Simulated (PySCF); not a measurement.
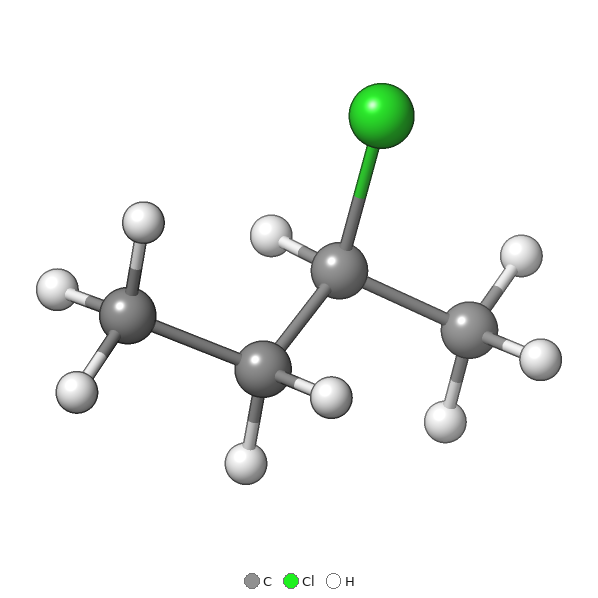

The picture shows a molecular structure as a ball-and-stick model.

The computed structure is the end point of a PBE0-D3(BJ)/def2-SVP optimisation. No frequency run is at hand to confirm it as a minimum.

What does the picture show?

Formula C4H9Cl. As SMILES it reads `CC[C@H](C)Cl`. It has no ring. Among its groups: C–Cl bond. Coordination: 4 C tetrahedral.

Run time: the PBE0-D3(BJ)/def2-SVP geometry optimisation behind this (14 atoms in its input) took 13 s on one thread (processor not recorded).
